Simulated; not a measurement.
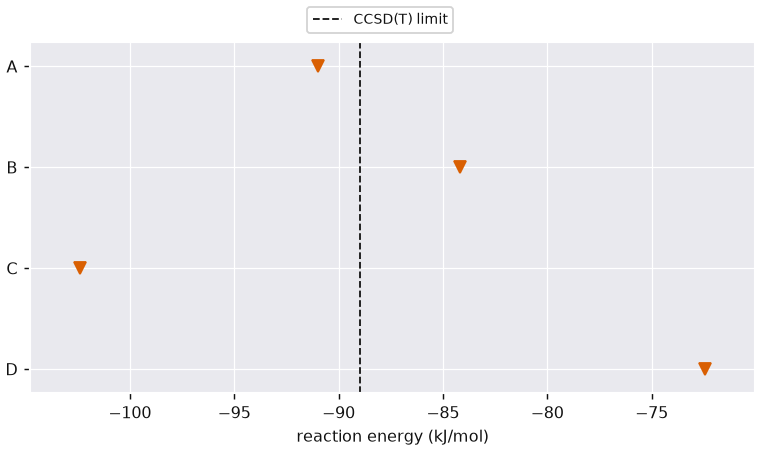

Electronic reaction energy of CHBrClF (FC(Cl)Br) + H₂ ([H][H]) → CH₂BrF (FCBr) + HCl (Cl) (SMILES in brackets) at several levels (functionals in def2-TZVPP unless a basis is named), isolated molecules at PBE0-D4 triple-zeta geometries, minima by their frequencies, no zero-point or thermal terms. The line is frozen-core CCSD(T) at the basis limit (MP2 extrapolated from triple and quadruple zeta, plus CCSD(T) less MP2 in a smaller set). The distance of SCS-MP2/def2-TZVPP, MP2/def2-QZVPP and CCSD/def2-SVP to the limit includes basis error.

The letters stand for CCSD/def2-SVP, MP2/def2-QZVPP, SCS-MP2/def2-TZVPP and revPBE-D4. Which is which?

A: SCS-MP2/def2-TZVPP (−91.0 kJ/mol); B: MP2/def2-QZVPP (−84.2 kJ/mol); C: CCSD/def2-SVP (−102.4 kJ/mol); D: revPBE-D4 (−72.4 kJ/mol).

Note: no scalar relativity up to krypton; outer-core shells are correlated without core-valence functions, which makes the correlated values less sure.
